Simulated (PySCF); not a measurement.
# C3H5FSeSi: core binding energies at several levels of theory

Aim: compute the core binding energies of C3H5FSeSi (`F[C@H]1[SiH2]C=C[Se]1`) at several levels, and see how far they spread and what each costs.

Programs: PySCF 2.14.0, with density-fitted response routines of our own. Each step states its level of theory. These are calculated values for one molecule in the gas phase, unless marked as measured. Atoms are numbered from 0 throughout.

### 1 The molecule as given

11 atoms, charge 0, multiplicity 1; geometry from: GFN2-xTB. The atoms were then displaced at random by about 0.01 Å, so the start is not that level's minimum.

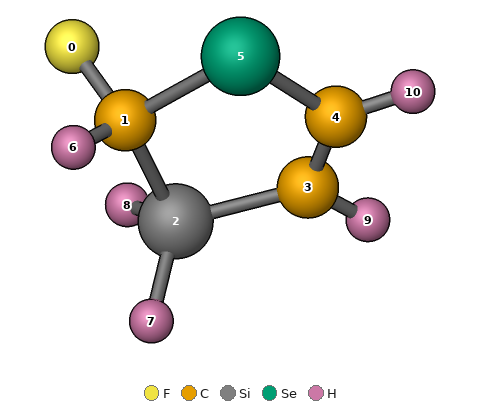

As it starts; fluorine yellow, carbon amber, silicon grey, selenium teal, hydrogen pink, atoms numbered.

### 2 Optimising the geometry at PBE0-D3(BJ)/def2-SVP

Job settings and geometry (Å):

```
{"job": {"xc": "PBE0", "basis": "def2-SVP", "d3": "d3bj", "grid": 1, "shake": 0.01, "kind": "geom"}, "charge": 0, "multiplicity": 1}
F      1.441420    -1.150650    -1.599920
C      1.254870    -0.665060    -0.321820
Si     0.392540     1.081300    -0.342930
C     -1.219580     0.541060     0.316880
C     -1.364810    -0.734430     0.720020
Se     0.086880    -1.923890     0.642700
H      2.259450    -0.707520     0.144830
H      1.162590     1.956230     0.586260
H      0.414160     1.552570    -1.699550
H     -2.115180     1.186800     0.388080
H     -2.274230    -1.162230     1.149770
```

Started as:

```console
$ OMP_NUM_THREADS=1 python probes_run.py task.json out
```

This one command runs all jobs of the session in turn.

The program printed:

```text
step   0  E = -2906.99824626  max force = 0.031826
step   1  E = -2907.00279749  max force = 0.006935
step   2  E = -2907.00312185  max force = 0.002530
step   3  E = -2907.00316230  max force = 0.001416
step   4  E = -2907.00320789  max force = 0.000274
step   5  E = -2907.00321782  max force = 0.000269
optimisation converged
```

It took 59 s on 1 thread of Intel Xeon Platinum 8259CL at 2.50GHz, shared host; peak memory 0.53 GiB.

The steps of the relaxation:

```
step  energy from step 0 (eV)  largest force component (eV/Å)
   0                   0.0000                          1.6366
   1                  -0.1238                          0.3566
   2                  -0.1327                          0.1301
   3                  -0.1338                          0.0728
   4                  -0.1350                          0.0141
   5                  -0.1353                          0.0138
```

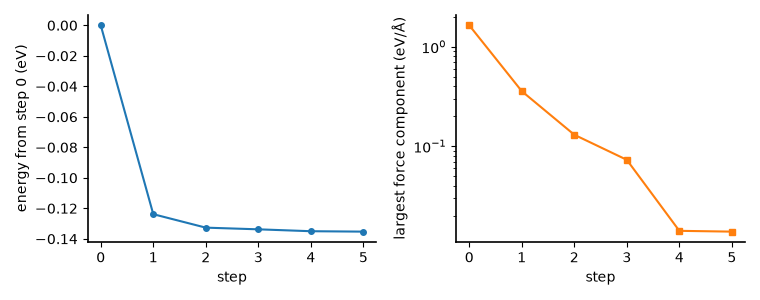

Energy and force, step by step.

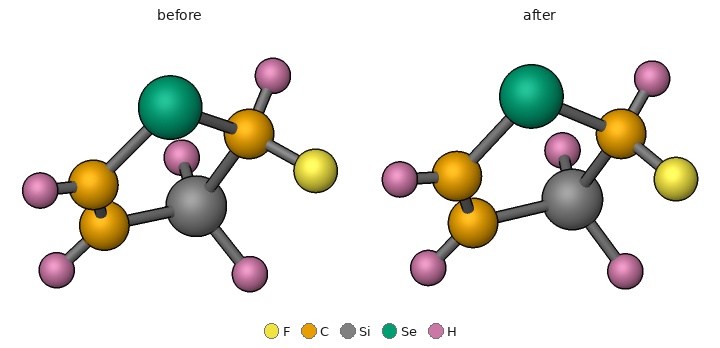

Before and after, at one scale.

Distances of close pairs at the start and the end, largest changes first:

```
  bond  before (Å)  after (Å)  change (Å)
Si2–H8       1.436      1.491      +0.055
Si2–C3       1.824      1.858      +0.035
C1–Si2       1.948      1.921      -0.027
C4–Se5       1.878      1.901      +0.023
 C3–H9       1.106      1.094      -0.012
C1–Se5       1.970      1.958      -0.011
 C1–H6       1.108      1.102      -0.007
Si2–H7       1.491      1.496      +0.005
```

The next job starts from the end point, and lists it.

```
                         at the end point                value
  point group (found at 0.08 Å tolerance)                   C1
rotational constants (GHz, main isotopes)  2.656, 1.793, 1.209
                        dipole moment (D)                 1.61
```

### 3 Core-electron binding energies: SCAN, X2C

Job settings and geometry (Å):

```
{"job": {"kind": "xps"}, "charge": 0, "multiplicity": 1}
F      1.100056    -1.331339    -1.680486
C      1.184231    -0.798926    -0.415338
Si     0.469186     0.984049    -0.391498
C     -1.207432     0.640627     0.332983
C     -1.321488    -0.579916     0.879482
Se     0.104590    -1.836490     0.846427
H      2.227887    -0.878372    -0.070842
H      1.303611     1.855250     0.492780
H      0.467245     1.539830    -1.774999
H     -2.054044     1.332086     0.376717
H     -2.221441    -0.937877     1.393110
```

With the program's defaults for keys left out, this is: delta-SCF UKS SCAN, pcX-2 on the ionised atom, pcseg-1 elsewhere, spin-free X2C.

The program printed:

```text
ground state, core basis on atom 0 (F), 157 functions
  cycle   1  E = -2930.60462721  |g| = 6.06e-01
  cycle   2  E = -2930.46753940  |g| = 1.07e+00
  cycle   3  E = -2930.66815755  |g| = 1.27e-01
  cycle   4  E = -2930.67168687  |g| = 4.85e-02
  cycle   5  E = -2930.67222581  |g| = 2.96e-02
  cycle   6  E = -2930.67246505  |g| = 6.17e-03
  cycle   7  E = -2930.67247134  |g| = 1.65e-03
  cycle   8  E = -2930.67247548  |g| = 1.12e-03
  cycle   9  E = -2930.67247626  |g| = 1.53e-04
  E(ground) = -2930.71770687 Eh
hole in F 1s of atom 0
  cycle   1  E = -2904.31709347  |g| = 2.58e+00
  cycle   2  E = -2903.12702232  |g| = 2.56e+00
  cycle   3  E = -2904.48097208  |g| = 1.06e+00
  cycle   4  E = -2905.03236723  |g| = 5.80e-01
  cycle   5  E = -2905.21152147  |g| = 1.59e-01
  cycle   6  E = -2905.21125506  |g| = 1.66e-01
  cycle   7  E = -2905.22711092  |g| = 1.40e-02
  cycle   8  E = -2905.22721775  |g| = 5.76e-03
  cycle   9  E = -2905.22723224  |g| = 2.81e-03
  cycle  10  E = -2905.22723557  |g| = 9.07e-04
  cycle  11  E = -2905.22723742  |g| = 4.56e-04
  E(ion) = -2905.27865371 Eh   <S^2> = 0.7586   hole on atom = 1.000   binding energy = 692.232 eV
ground state, core basis on atom 1 (C), 157 functions
  cycle   1  E = -2930.63357468  |g| = 8.89e-02
  cycle   2  E = -2930.63181467  |g| = 1.25e-01
  cycle   3  E = -2930.63422950  |g| = 2.23e-02
  cycle   4  E = -2930.63431050  |g| = 5.74e-03
  cycle   5  E = -2930.63432001  |g| = 2.10e-03
  cycle   6  E = -2930.63431944  |g| = 3.97e-04
  E(ground) = -2930.67674134 Eh
hole in C 1s of atom 1
  cycle   1  E = -2919.28396621  |g| = 1.51e+00
  cycle   2  E = -2915.88506886  |g| = 2.80e+00
  cycle   3  E = -2919.22938977  |g| = 1.15e+00
  cycle   4  E = -2919.78242619  |g| = 5.06e-01
  cycle   5  E = -2919.85520286  |g| = 2.04e-01
  cycle   6  E = -2919.86892133  |g| = 7.72e-02
  cycle   7  E = -2919.87185882  |g| = 3.09e-02
  cycle   8  E = -2919.87238233  |g| = 1.19e-02
  cycle   9  E = -2919.87245988  |g| = 5.45e-03
  cycle  10  E = -2919.87247817  |g| = 1.83e-03
  cycle  11  E = -2919.87248221  |g| = 7.09e-04
  cycle  12  E = -2919.87248155  |g| = 3.50e-04
  E(ion) = -2919.91542093 Eh   <S^2> = 0.7784   hole on atom = 1.000   binding energy = 292.830 eV
ground state, core basis on atom 2 (Si), 168 functions
  cycle   1  E = -2930.72167060  |g| = 2.87e-01
  cycle   2  E = -2930.72167414  |g| = 4.03e-02
  cycle   3  E = -2930.72127608  |g| = 5.01e-02
  cycle   4  E = -2930.72176007  |g| = 1.99e-02
  cycle   5  E = -2930.72186685  |g| = 3.52e-03
  cycle   6  E = -2930.72186741  |g| = 6.86e-04
  cycle   7  E = -2930.72186591  |g| = 9.18e-05
  E(ground) = -2930.72325220 Eh
hole in Si 1s of atom 2
  cycle   1  E = -2861.78720290  |g| = 4.35e+00
  cycle   2  E = -2861.04012160  |g| = 2.45e+00
  cycle   3  E = -2861.16122684  |g| = 1.55e+00
  cycle   4  E = -2862.66075958  |g| = 5.68e-01
  cycle   5  E = -2862.75332657  |g| = 4.14e-01
  cycle   6  E = -2862.84772791  |g| = 7.77e-02
  cycle   7  E = -2862.84969454  |g| = 4.21e-02
  cycle   8  E = -2862.85047753  |g| = 1.21e-02
  cycle   9  E = -2862.85055171  |g| = 2.94e-03
  cycle  10  E = -2862.85055502  |g| = 8.36e-04
  cycle  11  E = -2862.85055645  |g| = 5.45e-04
  cycle  12  E = -2862.85055695  |g| = 2.79e-04
  E(ion) = -2862.86033993 Eh   <S^2> = 0.7524   hole on atom = 1.000   binding energy = 1846.644 eV
hole in Si 2p of atom 2
  cycle   1  E = -2926.44475357  |g| = 1.24e+00
  cycle   2  E = -2925.89256009  |g| = 1.37e+00
  cycle   3  E = -2926.57683071  |g| = 5.33e-01
  cycle   4  E = -2926.73934072  |g| = 2.44e-01
  cycle   5  E = -2926.76703211  |g| = 1.07e-01
  cycle   6  E = -2926.77305752  |g| = 2.82e-02
  cycle   7  E = -2926.77336913  |g| = 1.10e-02
  cycle   8  E = -2926.77341137  |g| = 4.04e-03
  cycle   9  E = -2926.77341888  |g| = 8.40e-04
  cycle  10  E = -2926.77342012  |g| = 4.18e-04
  E(ion) = -2926.78705977 Eh   <S^2> = 0.7529   hole on atom = 1.002   binding energy = 107.109 eV
  2p3/2 = 106.881 eV   2p1/2 = 107.504 eV
ground state, core basis on atom 3 (C), 157 functions
  cycle   1  E = -2930.62828688  |g| = 6.14e-02
  cycle   2  E = -2930.62807104  |g| = 3.95e-02
  cycle   3  E = -2930.62799737  |g| = 4.21e-02
  cycle   4  E = -2930.62845539  |g| = 9.43e-03
  cycle   5  E = -2930.62848454  |g| = 7.88e-04
  cycle   6  E = -2930.62848947  |g| = 3.28e-04
  E(ground) = -2930.67184458 Eh
hole in C 1s of atom 3
  cycle   1  E = -2919.37800999  |g| = 1.52e+00
  cycle   2  E = -2917.76534414  |g| = 2.19e+00
  cycle   3  E = -2919.70626537  |g| = 6.37e-01
  cycle   4  E = -2919.77376549  |g| = 5.64e-01
  cycle   5  E = -2919.97167402  |g| = 1.03e-01
  cycle   6  E = -2919.97569588  |g| = 4.73e-02
  cycle   7  E = -2919.97687203  |g| = 1.42e-02
  cycle   8  E = -2919.97700434  |g| = 6.44e-03
  cycle   9  E = -2919.97703557  |g| = 3.31e-03
  cycle  10  E = -2919.97705124  |g| = 1.43e-03
  cycle  11  E = -2919.97705832  |g| = 7.06e-04
  cycle  12  E = -2919.97705585  |g| = 3.39e-04
  E(ion) = -2920.02005434 Eh   <S^2> = 0.7867   hole on atom = 1.000   binding energy = 289.850 eV
ground state, core basis on atom 4 (C), 157 functions
  cycle   1  E = -2930.62954471  |g| = 6.04e-02
  cycle   2  E = -2930.62896124  |g| = 5.23e-02
  cycle   3  E = -2930.62910799  |g| = 4.60e-02
  cycle   4  E = -2930.62970356  |g| = 6.06e-03
  cycle   5  E = -2930.62971779  |g| = 1.42e-03
  cycle   6  E = -2930.62971425  |g| = 3.19e-04
  E(ground) = -2930.67327576 Eh
hole in C 1s of atom 4
  cycle   1  E = -2919.33238789  |g| = 1.52e+00
  cycle   2  E = -2917.40360256  |g| = 2.36e+00
  cycle   3  E = -2919.74590947  |g| = 5.58e-01
  cycle   4  E = -2919.75117706  |g| = 5.50e-01
  cycle   5  E = -2919.89493299  |g| = 2.42e-01
  cycle   6  E = -2919.92914017  |g| = 8.37e-02
  cycle   7  E = -2919.93312989  |g| = 2.86e-02
  cycle   8  E = -2919.93377691  |g| = 9.86e-03
  cycle   9  E = -2919.93396361  |g| = 8.61e-03
  cycle  10  E = -2919.93411344  |g| = 6.44e-03
  cycle  11  E = -2919.93423082  |g| = 3.12e-03
  cycle  12  E = -2919.93424260  |g| = 1.05e-03
  cycle  13  E = -2919.93424587  |g| = 6.21e-04
  cycle  14  E = -2919.93424460  |g| = 3.29e-04
  E(ion) = -2919.97678498 Eh   <S^2> = 0.8600   hole on atom = 1.000   binding energy = 291.066 eV
```

Wall time 51 s (1 thread of Intel Xeon Platinum 8259CL at 2.50GHz, shared host); peak memory 0.57 GiB.

The holes in one table. −ε is the ground-state orbital energy:

```
       hole  stands for                                       environment  ΔSCF (eV; 2p as the shell's mean)  −ε (eV)   ⟨S²⟩
  F1s on F0          F0                         fluorine on an sp3 carbon                             692.23    666.8  0.759
  C1s on C1          C1                  sp3 CH bonded to F and Se and Si                             292.83    276.5  0.778
Si1s on Si2         Si2  silicon bonded to 2 C, 2 H, in a 5-membered ring                            1846.64   1793.6  0.752
Si2p on Si2         Si2  silicon bonded to 2 C, 2 H, in a 5-membered ring                             107.09     96.4  0.753
  C1s on C3          C3                                         alkene CH                             289.85    273.8  0.787
  C1s on C4          C4                                         alkene CH                  291.07 (doubtful)    275.1  0.860
```

Doubtful: the ion did not converge, its hole moved, or its ⟨S²⟩ is well above 0.75.

With the spin-orbit splitting: Si2 2p3/2 106.88, 2p1/2 107.50 eV. The table gives each 2p level as the mean over the whole 2p shell (two parts 2p3/2, one part 2p1/2), which differs a little from the single hole in the log.

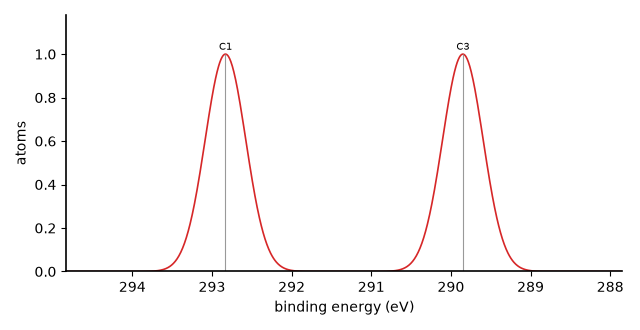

The C1s photoelectron lines, weighted by the number of atoms. Only 2 of the 3 C atoms are covered by sound results. Lines are broadened to a width of 0.60 eV (Gaussian).

### 4 Core-electron binding energies: B3LYP, X2C

The job, as its differences from that of step 3:

```diff
@@ -1,2 +1,2 @@
-{"job": {"kind": "xps"}, "charge": 0, "multiplicity": 1}
+{"job": {"kind": "xps", "xc": "B3LYP"}, "charge": 0, "multiplicity": 1}
 F      1.100056    -1.331339    -1.680486
```

With the program's defaults for keys left out, this is: delta-SCF UKS B3LYP, pcX-2 on the ionised atom, pcseg-1 elsewhere, spin-free X2C.

The program printed:

```text
ground state, core basis on atom 0 (F), 157 functions
  cycle   1  E = -2930.64625163  |g| = 5.61e-01
  cycle   2  E = -2930.56477568  |g| = 9.08e-01
  cycle   3  E = -2930.70257407  |g| = 7.72e-02
  cycle   4  E = -2930.70383755  |g| = 2.99e-02
  cycle   5  E = -2930.70406096  |g| = 1.44e-02
  cycle   6  E = -2930.70411777  |g| = 3.69e-03
  cycle   7  E = -2930.70411794  |g| = 5.88e-04
  cycle   8  E = -2930.70411627  |g| = 3.03e-04
  E(ground) = -2930.70697156 Eh
hole in F 1s of atom 0
  cycle   1  E = -2904.36102360  |g| = 2.60e+00
  cycle   2  E = -2903.48068657  |g| = 2.50e+00
  cycle   3  E = -2904.80062651  |g| = 8.84e-01
  cycle   4  E = -2905.11806917  |g| = 5.35e-01
  cycle   5  E = -2905.27220430  |g| = 9.51e-02
  cycle   6  E = -2905.27194705  |g| = 1.01e-01
  cycle   7  E = -2905.27741649  |g| = 9.13e-03
  cycle   8  E = -2905.27745806  |g| = 3.80e-03
  cycle   9  E = -2905.27746590  |g| = 1.41e-03
  cycle  10  E = -2905.27746846  |g| = 3.64e-04
  E(ion) = -2905.28055908 Eh   <S^2> = 0.7559   hole on atom = 1.000   binding energy = 691.888 eV
ground state, core basis on atom 1 (C), 157 functions
  cycle   1  E = -2930.65811177  |g| = 6.97e-02
  cycle   2  E = -2930.65710633  |g| = 9.53e-02
  cycle   3  E = -2930.65865742  |g| = 1.11e-02
  cycle   4  E = -2930.65867784  |g| = 2.94e-03
  cycle   5  E = -2930.65868035  |g| = 6.28e-04
  cycle   6  E = -2930.65867989  |g| = 1.70e-04
  E(ground) = -2930.66165041 Eh
hole in C 1s of atom 1
  cycle   1  E = -2919.31664050  |g| = 1.52e+00
  cycle   2  E = -2916.28127793  |g| = 2.74e+00
  cycle   3  E = -2919.54237388  |g| = 8.60e-01
  cycle   4  E = -2919.83549330  |g| = 4.26e-01
  cycle   5  E = -2919.89159189  |g| = 1.33e-01
  cycle   6  E = -2919.89777109  |g| = 4.31e-02
  cycle   7  E = -2919.89861380  |g| = 1.58e-02
  cycle   8  E = -2919.89874604  |g| = 5.50e-03
  cycle   9  E = -2919.89876318  |g| = 2.29e-03
  cycle  10  E = -2919.89876692  |g| = 7.54e-04
  cycle  11  E = -2919.89876739  |g| = 2.43e-04
  E(ion) = -2919.90189191 Eh   <S^2> = 0.7650   hole on atom = 1.000   binding energy = 292.788 eV
ground state, core basis on atom 2 (Si), 168 functions
  cycle   1  E = -2930.71998189  |g| = 1.66e-01
  cycle   2  E = -2930.71986095  |g| = 5.39e-02
  cycle   3  E = -2930.71974001  |g| = 5.23e-02
  cycle   4  E = -2930.72031852  |g| = 1.09e-02
  cycle   5  E = -2930.72033940  |g| = 1.93e-03
  cycle   6  E = -2930.72034175  |g| = 5.04e-04
  cycle   7  E = -2930.72034258  |g| = 6.68e-05
  E(ground) = -2930.72325507 Eh
hole in Si 1s of atom 2
  cycle   1  E = -2861.82374647  |g| = 4.39e+00
  cycle   2  E = -2861.90869905  |g| = 2.13e+00
  cycle   3  E = -2862.47592548  |g| = 8.35e-01
  cycle   4  E = -2862.80456437  |g| = 4.19e-01
  cycle   5  E = -2862.89232392  |g| = 1.67e-01
  cycle   6  E = -2862.90637485  |g| = 2.62e-02
  cycle   7  E = -2862.90661281  |g| = 1.46e-02
  cycle   8  E = -2862.90669315  |g| = 2.81e-03
  cycle   9  E = -2862.90669699  |g| = 5.66e-04
  cycle  10  E = -2862.90669626  |g| = 1.93e-04
  E(ion) = -2862.90951394 Eh   <S^2> = 0.7519   hole on atom = 1.000   binding energy = 1845.306 eV
hole in Si 2p of atom 2
  cycle   1  E = -2926.45139308  |g| = 1.23e+00
  cycle   2  E = -2926.29930314  |g| = 1.12e+00
  cycle   3  E = -2926.71846384  |g| = 3.24e-01
  cycle   4  E = -2926.77207545  |g| = 1.55e-01
  cycle   5  E = -2926.78341431  |g| = 5.24e-02
  cycle   6  E = -2926.78482170  |g| = 1.16e-02
  cycle   7  E = -2926.78487251  |g| = 3.13e-03
  cycle   8  E = -2926.78487784  |g| = 9.45e-04
  cycle   9  E = -2926.78487795  |g| = 2.44e-04
  E(ion) = -2926.78774113 Eh   <S^2> = 0.7527   hole on atom = 1.002   binding energy = 107.091 eV
  2p3/2 = 106.865 eV   2p1/2 = 107.483 eV
ground state, core basis on atom 3 (C), 157 functions
  cycle   1  E = -2930.65416887  |g| = 4.47e-02
  cycle   2  E = -2930.65405268  |g| = 2.85e-02
  cycle   3  E = -2930.65412735  |g| = 2.41e-02
  cycle   4  E = -2930.65428597  |g| = 4.71e-03
  cycle   5  E = -2930.65429195  |g| = 1.17e-03
  cycle   6  E = -2930.65429201  |g| = 1.09e-04
  E(ground) = -2930.65720886 Eh
hole in C 1s of atom 3
  cycle   1  E = -2919.40970230  |g| = 1.52e+00
  cycle   2  E = -2918.11721240  |g| = 2.10e+00
  cycle   3  E = -2919.83142618  |g| = 5.12e-01
  cycle   4  E = -2919.88157786  |g| = 4.40e-01
  cycle   5  E = -2919.99716998  |g| = 8.07e-02
  cycle   6  E = -2919.99979205  |g| = 2.72e-02
  cycle   7  E = -2920.00022021  |g| = 7.04e-03
  cycle   8  E = -2920.00025192  |g| = 3.16e-03
  cycle   9  E = -2920.00026068  |g| = 1.13e-03
  cycle  10  E = -2920.00026511  |g| = 5.34e-04
  cycle  11  E = -2920.00026291  |g| = 3.57e-04
  E(ion) = -2920.00308131 Eh   <S^2> = 0.7688   hole on atom = 1.000   binding energy = 289.914 eV
ground state, core basis on atom 4 (C), 157 functions
  cycle   1  E = -2930.65537702  |g| = 4.60e-02
  cycle   2  E = -2930.65501262  |g| = 4.39e-02
  cycle   3  E = -2930.65534207  |g| = 2.54e-02
  cycle   4  E = -2930.65550986  |g| = 2.49e-03
  cycle   5  E = -2930.65550983  |g| = 5.14e-04
  cycle   6  E = -2930.65551255  |g| = 7.80e-05
  E(ground) = -2930.65855044 Eh
hole in C 1s of atom 4
  cycle   1  E = -2919.36474404  |g| = 1.52e+00
  cycle   2  E = -2918.04686702  |g| = 2.17e+00
  cycle   3  E = -2919.87445939  |g| = 3.85e-01
  cycle   4  E = -2919.93060511  |g| = 2.05e-01
  cycle   5  E = -2919.95211571  |g| = 8.19e-02
  cycle   6  E = -2919.95547700  |g| = 1.47e-02
  cycle   7  E = -2919.95559657  |g| = 9.63e-03
  cycle   8  E = -2919.95567893  |g| = 3.34e-03
  cycle   9  E = -2919.95571384  |g| = 2.22e-03
  cycle  10  E = -2919.95573578  |g| = 1.59e-03
  cycle  11  E = -2919.95574100  |g| = 7.03e-04
  cycle  12  E = -2919.95574089  |g| = 2.34e-04
  E(ion) = -2919.95870662 Eh   <S^2> = 0.7874   hole on atom = 1.000   binding energy = 291.158 eV
```

Wall time 74 s (1 thread of Intel Xeon Platinum 8259CL at 2.50GHz, shared host); peak memory 0.67 GiB.

Binding energies by hole, beside the orbital energy of the ground state; the difference holds orbital relaxation and, for a density functional, its self-interaction error:

```
       hole  stands for                                       environment  ΔSCF (eV; 2p as the shell's mean)  −ε (eV)   ⟨S²⟩
  F1s on F0          F0                         fluorine on an sp3 carbon                             691.89    672.1  0.756
  C1s on C1          C1                  sp3 CH bonded to F and Se and Si                             292.79    279.7  0.765
Si1s on Si2         Si2  silicon bonded to 2 C, 2 H, in a 5-membered ring                            1845.31   1803.1  0.752
Si2p on Si2         Si2  silicon bonded to 2 C, 2 H, in a 5-membered ring                             107.07     99.0  0.753
  C1s on C3          C3                                         alkene CH                             289.91    277.1  0.769
  C1s on C4          C4                                         alkene CH                             291.16    278.3  0.787
```

With the spin-orbit splitting: Si2 2p3/2 106.86, 2p1/2 107.48 eV. The table gives each 2p level as the mean over the whole 2p shell (two parts 2p3/2, one part 2p1/2), which differs a little from the single hole in the log.

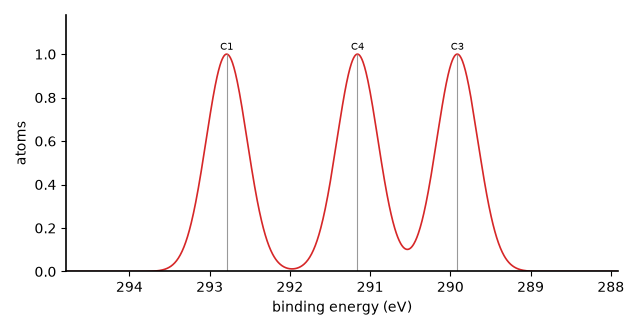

The C1s photoelectron lines, weighted by the number of atoms. Lines are broadened to a width of 0.60 eV (Gaussian).

[end of part 1 of 4]
